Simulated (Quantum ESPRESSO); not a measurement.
## Collinear magnetic orders of BaYFeCuO5 with Quantum ESPRESSO

Aim: find out which collinear order of BaYFeCuO5 costs least.

Program: Quantum ESPRESSO 7.5. Level of theory: PBEsol with U = 6 eV on Cu d and U = 4.5 eV on Fe d (ortho-atomic projectors); plane waves with GBRV 1.5 PBEsol potentials, no spin-orbit coupling. Results are calculated unless marked as measured.

## (1) The starting structure

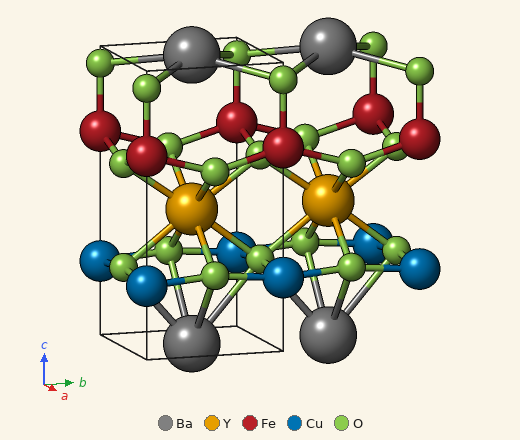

Start, viewed slightly off an axis; barium grey, yttrium orange, iron red, copper blue, oxygen green. 1×2×1 cells are drawn. Some periodic images of atoms are drawn too.

The cell comes from Materials Project 2023-11-01, a database of computed structures, and need not be the stable phase.

## (2) Run 1 (ferro ++)

The signs are those of the starting moments on the seeded atoms, the atoms that are given a moment.

The input, pw.in:

```
&CONTROL
  calculation = 'scf'
  prefix = 'pwscf'
  outdir = './tmp'
  pseudo_dir = './pseudo'
  disk_io = 'nowf'
/
&SYSTEM
  ibrav = 0
  celldm(1) = 8
  nat = 9
  ntyp = 5
  ecutwfc = 40
  ecutrho = 280
  nbnd = 59
  occupations = 'smearing'
  smearing = 'fd'
  degauss = 0.00367493
  nspin = 2
  starting_magnetization(1) = 0
  starting_magnetization(2) = 0
  starting_magnetization(3) = 0.25
  starting_magnetization(4) = 0.0526
  starting_magnetization(5) = 0
/
&ELECTRONS
  conv_thr = 1.8d-08
  electron_maxstep = 150
  mixing_beta = 0.3
/
ATOMIC_SPECIES
Ba    137.3270 ba_pbesol_v1.uspp.F.UPF
Y      88.9058 y_pbesol_v1.4.uspp.F.UPF
Fe     55.8450 fe_pbesol_v1.5.uspp.F.UPF
Cu     63.5460 cu_pbesol_v1.2.uspp.F.UPF
O      15.9990 o_pbesol_v1.2.uspp.F.UPF
CELL_PARAMETERS alat
   0.9211151103205    0.0000000000000    0.0000000000000
   0.0000000000000    0.9211151103205    0.0000000000000
   0.0000000000000    0.0000000000000    1.8767822093194
ATOMIC_POSITIONS crystal
Ba      0.5000000000    0.5000000000    0.9977590000
Y       0.5000000000    0.5000000000    0.4640000000
Fe      0.0000000000    0.0000000000    0.7053450000
Cu      0.0000000000    0.0000000000    0.2551530000
O       0.5000000000    0.0000000000    0.6361660000
O       0.0000000000    0.5000000000    0.6361660000
O       0.5000000000    0.0000000000    0.2765140000
O       0.0000000000    0.5000000000    0.2765140000
O       0.0000000000    0.0000000000    0.9403000000
K_POINTS automatic
6 6 6 0 0 0
HUBBARD {ortho-atomic}
U Fe-3d 4.5000
U Cu-3d 6.0000
```

On the command line:

```console
> OMP_NUM_THREADS=1 mpirun -n 4 pw.x -nk 4 -in pw.in > pw.out
```

What it wrote:

```text
Program PWSCF v.7.5 starts

     Message from routine setup:
     using ibrav=0 with symmetry is DISCOURAGED, use correct ibrav instead

     K-points division:     npool     =       4
     Subspace diagonalization in iterative solution of the eigenvalue problem:

     G-vector sticks info
     --------------------
     sticks:   dense  smooth     PW     G-vecs:    dense   smooth      PW
     Sum        1201     681    213                64535    27781    4661

     Using Slab Decomposition

     bravais-lattice index     =            0
     lattice parameter (alat)  =       8.0000  a.u.
     unit-cell volume          =     815.2891 (a.u.)^3
     number of atoms/cell      =            9
     number of atomic types    =            5
     number of electrons       =        86.00
     number of Kohn-Sham states=           59
     kinetic-energy cutoff     =      40.0000  Ry
     charge density cutoff     =     280.0000  Ry
     scf convergence threshold =      1.8E-08
     mixing beta               =       0.3000
     number of iterations used =            8  plain     mixing
     Exchange-correlation= SLA  PW   PSX  PSC
                           (   1   4  10   8   0   0   0)
     Hubbard projectors: ortho-atomic
     Hubbard parameters of DFT+U (Dudarev formulation) in eV:
     U(Fe-3d) =  4.5000
     U(Cu-3d) =  6.0000

     Internal variables: lda_plus_u =T, lda_plus_u_kind = 0

     Internal variables: orbital_resolved =F, hub_pot_fix =F, apply_U = F

     celldm(1)=   8.000000  celldm(2)=   0.000000  celldm(3)=   0.000000
     celldm(4)=   0.000000  celldm(5)=   0.000000  celldm(6)=   0.000000

     crystal axes: (cart. coord. in units of alat)
               a(1) = (   0.921115   0.000000   0.000000 )
               a(2) = (   0.000000   0.921115   0.000000 )
               a(3) = (   0.000000   0.000000   1.876782 )

     reciprocal axes: (cart. coord. in units 2 pi/alat)
               b(1) = (  1.085641  0.000000  0.000000 )
               b(2) = (  0.000000  1.085641  0.000000 )
               b(3) = (  0.000000  0.000000  0.532827 )

     PseudoPot. # 1 for Ba read from file:
     ba_pbesol_v1.uspp.F.UPF
     Pseudo is Ultrasoft + core correction, Zval = 10.0
     Generated by new atomic code, or converted to UPF format
     Using radial grid of  907 points,  7 beta functions with:
                l(1) =   0
                l(2) =   0
                l(3) =   1
                l(4) =   1
                l(5) =   2
                l(6) =   2
                l(7) =   3
     Q(r) pseudized with  6 coefficients,  rinner =    1.700   1.700   1.700
                                                       1.700   1.700   1.700
                                                       1.700

     PseudoPot. # 2 for Y  read from file:
     y_pbesol_v1.4.uspp.F.UPF
     Pseudo is Ultrasoft + core correction, Zval = 11.0
     Generated by new atomic code, or converted to UPF format
     Using radial grid of  885 points,  6 beta functions with:
                l(1) =   0
                l(2) =   0
                l(3) =   1
                l(4) =   1
                l(5) =   2
                l(6) =   2
     Q(r) pseudized with  8 coefficients,  rinner =    1.200   1.200   1.200
                                                       1.200   1.200

     PseudoPot. # 3 for Fe read from file:
     fe_pbesol_v1.5.uspp.F.UPF
     Pseudo is Ultrasoft + core correction, Zval = 16.0
     Generated by new atomic code, or converted to UPF format
     Using radial grid of  861 points,  6 beta functions with:
                l(1) =   0
                l(2) =   0
                l(3) =   1
                l(4) =   1
                l(5) =   2
                l(6) =   2
     Q(r) pseudized with  8 coefficients,  rinner =    1.000   1.000   1.000
                                                       1.000   1.000

     PseudoPot. # 4 for Cu read from file:
     cu_pbesol_v1.2.uspp.F.UPF
     Pseudo is Ultrasoft + core correction, Zval = 19.0
     Generated by new atomic code, or converted to UPF format
     Using radial grid of  867 points,  6 beta functions with:
                l(1) =   0
                l(2) =   0
                l(3) =   1
                l(4) =   1
                l(5) =   2
                l(6) =   2
     Q(r) pseudized with  8 coefficients,  rinner =    1.150   1.150   1.150
                                                       1.150   1.150

     PseudoPot. # 5 for O  read from file:
     o_pbesol_v1.2.uspp.F.UPF
     Pseudo is Ultrasoft + core correction, Zval =  6.0
     Generated by new atomic code, or converted to UPF format
     Using radial grid of  737 points,  5 beta functions with:
                l(1) =   0
                l(2) =   0
                l(3) =   1
                l(4) =   1
                l(5) =   2
     Q(r) pseudized with  8 coefficients,  rinner =    0.900   0.900   0.900
                                                       0.900   0.900

     atomic species   valence    mass     pseudopotential
     Ba               10.00   137.32700     Ba( 1.00)
     Y                11.00    88.90580     Y ( 1.00)
     Fe               16.00    55.84500     Fe( 1.00)
     Cu               19.00    63.54600     Cu( 1.00)
     O                 6.00    15.99900     O ( 1.00)

     Starting magnetic structure
     atomic species   magnetization
     Ba              0.000
     Y               0.000
     Fe              0.250
     Cu              0.053
     O               0.000

      8 Sym. Ops. (no inversion) found

   Cartesian axes

     site n.     atom                  positions (alat units)
         1        Ba     tau(   1) = (   0.4605576   0.4605576   1.8725763  )
         2        Y      tau(   2) = (   0.4605576   0.4605576   0.8708269  )
         3        Fe     tau(   3) = (   0.0000000   0.0000000   1.3237789  )
         4        Cu     tau(   4) = (   0.0000000   0.0000000   0.4788666  )
         5        O      tau(   5) = (   0.4605576   0.0000000   1.1939450  )
         6        O      tau(   6) = (   0.0000000   0.4605576   1.1939450  )
         7        O      tau(   7) = (   0.4605576   0.0000000   0.5189566  )
         8        O      tau(   8) = (   0.0000000   0.4605576   0.5189566  )
         9        O      tau(   9) = (   0.0000000   0.0000000   1.7647383  )

     number of k points=    40  Fermi-Dirac smearing, width (Ry)=  0.0037
                       cart. coord. in units 2pi/alat
        k(    1) = (   0.0000000   0.0000000   0.0000000), wk =   0.0046296
        k(    2) = (   0.0000000   0.0000000   0.0888045), wk =   0.0092593
        k(    3) = (   0.0000000   0.0000000   0.1776090), wk =   0.0092593
        k(    4) = (   0.0000000   0.0000000  -0.2664134), wk =   0.0046296
        k(    5) = (   0.0000000   0.1809401   0.0000000), wk =   0.0185185
        [... 35 further k-points ...]

     Dense  grid:    64535 G-vectors     FFT dimensions: (  40,  40,  80)

     Smooth grid:    27781 G-vectors     FFT dimensions: (  30,  30,  64)

     Check: negative core charge=   -0.000013
     Generating pointlists ...
     new r_m :   0.2723 (alat units)  2.1786 (a.u.) for type    1
     new r_m :   0.2321 (alat units)  1.8566 (a.u.) for type    2
     new r_m :   0.1819 (alat units)  1.4552 (a.u.) for type    3
     new r_m :   0.1907 (alat units)  1.5256 (a.u.) for type    4
     new r_m :   0.1819 (alat units)  1.4552 (a.u.) for type    5

     Initial potential from superposition of free atoms

     starting charge      83.9820, renormalised to      86.0000

     negative rho (up, down):  4.920E-02 4.921E-02

     STARTING HUBBARD OCCUPATIONS:

     =================== HUBBARD OCCUPATIONS ===================
     ------------------------ ATOM    3 ------------------------
     Tr[ns(  3)] (up, down, total) =   5.00000  0.00000  5.00000
     Atomic magnetic moment for atom   3 =   5.00000
     [... lines left out ...]
     ------------------------ ATOM    4 ------------------------
     Tr[ns(  4)] (up, down, total) =   5.00000  3.00000  8.00000
     Atomic magnetic moment for atom   4 =   2.00000
     [... lines left out ...]
     Number of occupied Hubbard levels =   13.0000

     Atomic wfc used for Hubbard projectors are orthogonalized

     Starting wfcs are   72 randomized atomic wfcs

     Self-consistent Calculation

     iteration #  1     ecut=    40.00 Ry     beta= 0.30
     Davidson diagonalization with overlap
     ethr =  1.00E-02,  avg # of iterations =  2.7

     =================== HUBBARD OCCUPATIONS ===================
     ------------------------ ATOM    3 ------------------------
     Tr[ns(  3)] (up, down, total) =   4.94015  0.35506  5.29521
     Atomic magnetic moment for atom   3 =   4.58509
     [... lines left out ...]
     ------------------------ ATOM    4 ------------------------
     Tr[ns(  4)] (up, down, total) =   4.87751  4.27561  9.15312
     Atomic magnetic moment for atom   4 =   0.60190
     [... lines left out ...]
     Number of occupied Hubbard levels =   14.4483

     negative rho (up, down):  4.754E-02 4.756E-02

     total energy              =    -977.80510975 Ry
     estimated scf accuracy    <       1.51159050 Ry

     total magnetization       =     5.71 Bohr mag/cell
     absolute magnetization    =     5.76 Bohr mag/cell

     iteration #  2     ecut=    40.00 Ry     beta= 0.30
     Davidson diagonalization with overlap
     ethr =  1.76E-03,  avg # of iterations =  2.0

     negative rho (up, down):  4.663E-02 4.668E-02

     total energy              =    -978.05512139 Ry
     estimated scf accuracy    <       0.34477973 Ry

     total magnetization       =     5.52 Bohr mag/cell
     absolute magnetization    =     5.53 Bohr mag/cell

     iteration #  3     ecut=    40.00 Ry     beta= 0.30
     Davidson diagonalization with overlap
     ethr =  4.01E-04,  avg # of iterations =  3.7

     negative rho (up, down):  4.592E-02 4.598E-02

     total energy              =    -978.09398363 Ry
     estimated scf accuracy    <       0.12108425 Ry

     total magnetization       =     5.48 Bohr mag/cell
     absolute magnetization    =     5.50 Bohr mag/cell

     [... further iterations left out ...]

     iteration # 13     ecut=    40.00 Ry     beta= 0.30
     Davidson diagonalization with overlap
     ethr =  4.78E-09,  avg # of iterations =  3.0

     negative rho (up, down):  4.426E-02 4.432E-02

     total energy              =    -978.11174017 Ry
     estimated scf accuracy    <       0.00000073 Ry

     total magnetization       =     5.49 Bohr mag/cell
     absolute magnetization    =     5.53 Bohr mag/cell

     iteration # 14     ecut=    40.00 Ry     beta= 0.30
     Davidson diagonalization with overlap
     ethr =  8.46E-10,  avg # of iterations =  2.0

     negative rho (up, down):  4.426E-02 4.432E-02

     total energy              =    -978.11174035 Ry
     estimated scf accuracy    <       0.00000017 Ry

     total magnetization       =     5.49 Bohr mag/cell
     absolute magnetization    =     5.53 Bohr mag/cell

     iteration # 15     ecut=    40.00 Ry     beta= 0.30
     Davidson diagonalization with overlap
     ethr =  1.99E-10,  avg # of iterations =  2.6

     negative rho (up, down):  4.426E-02 4.432E-02

     total energy              =    -978.11174045 Ry
     estimated scf accuracy    <       0.00000005 Ry

     total magnetization       =     5.49 Bohr mag/cell
     absolute magnetization    =     5.53 Bohr mag/cell

     iteration # 16     ecut=    40.00 Ry     beta= 0.30
     Davidson diagonalization with overlap
     ethr =  5.83E-11,  avg # of iterations =  2.1

     negative rho (up, down):  4.426E-02 4.431E-02

     Magnetic moment per site  (integrated on atomic sphere of radius R)
     atom   1 (R=0.272)  charge=  6.7298  magn=  0.0012
     atom   2 (R=0.232)  charge=  7.5332  magn=  0.0023
     atom   3 (R=0.182)  charge= 12.6673  magn=  3.7785
     atom   4 (R=0.191)  charge= 16.4959  magn=  0.3808
     atom   5 (R=0.182)  charge=  5.1405  magn=  0.1887
     atom   6 (R=0.182)  charge=  5.1405  magn=  0.1887
     atom   7 (R=0.182)  charge=  5.1031  magn=  0.0608
     atom   8 (R=0.182)  charge=  5.1031  magn=  0.0608
     atom   9 (R=0.182)  charge=  5.0955  magn=  0.2179

     End of self-consistent calculation

     =================== HUBBARD OCCUPATIONS ===================
     ------------------------ ATOM    3 ------------------------
     Tr[ns(  3)] (up, down, total) =   4.96258  0.77933  5.74191
     Atomic magnetic moment for atom   3 =   4.18325
     [... lines left out ...]
     ------------------------ ATOM    4 ------------------------
     Tr[ns(  4)] (up, down, total) =   4.83605  4.47133  9.30739
     Atomic magnetic moment for atom   4 =   0.36472
     [... lines left out ...]
     Number of occupied Hubbard levels =   15.0493

     [... lines left out ...]
     the Fermi energy is    10.6158 ev

!    total energy              =    -978.11174047 Ry
     estimated scf accuracy    <       0.00000001 Ry
     smearing contrib. (-TS)   =      -0.00045791 Ry
     internal energy E=F+TS    =    -978.11128256 Ry

     The total energy is F=E-TS. E is the sum of the following terms:
     one-electron contribution =    -645.38223814 Ry
     hartree contribution      =     368.75516313 Ry
     xc contribution           =    -158.38744472 Ry
     ewald contribution        =    -543.31749469 Ry
     Hubbard energy            =       0.22073186 Ry

     total magnetization       =     5.49 Bohr mag/cell
     absolute magnetization    =     5.53 Bohr mag/cell

     convergence has been achieved in  16 iterations

=------------------------------------------------------------------------------=
   JOB DONE.
=------------------------------------------------------------------------------=
```

The job ended after 2.1 min (4 MPI ranks of Arm Neoverse V2, shared host; peak memory 1.1 GiB; 8.3 min of CPU time).

Spin moment in the atom's sphere by atom:

```
atom  spin moment in the atom's sphere (μB)
 Ba1                                   0.00
  Y2                                   0.00
 Fe3                                   3.78
 Cu4                                   0.38
  O5                                   0.19
  O6                                   0.19
  O7                                   0.06
  O8                                   0.06
  O9                                   0.22
```

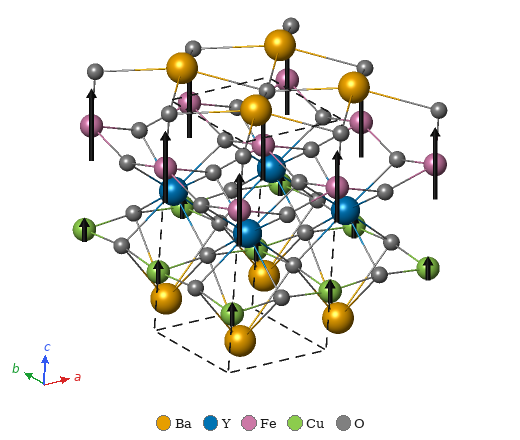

Spin moment in the atom's sphere as arrows, the longest 3.78 μB. Up and down stand for the sign. Arrows give size and sign along the axis of quantisation, drawn up and down the page. Each arrow also spans its atom, so small moments look longer than they are. 2×2×1 cells are drawn. Some periodic images of atoms are drawn too.

This step gave:

```yaml
smearing_term_ts: 0.006230 eV
magnetization: 5.487 μB
absolute_magnetization: 5.528 μB
final_state: ferromagnetic
```

(Part 1 of 2 ends here.)

[Logs and program files are shortened in this print: banners, set-up blocks, solver, clock and traceback lines can be left out without a mark of their own.]

[Logs are printed without paths, hosts, clocks, repeated set-up lines and the standing remarks that a program may print on its own settings, such as how far it seeks lower states.]

[Hosts, paths, dates, database ids (printed as entryN), source tags and the programs' standing remarks are cut or masked in the printed files.]

[Where a cell is said to come from a database of computed structures, the database is the Materials Project.]
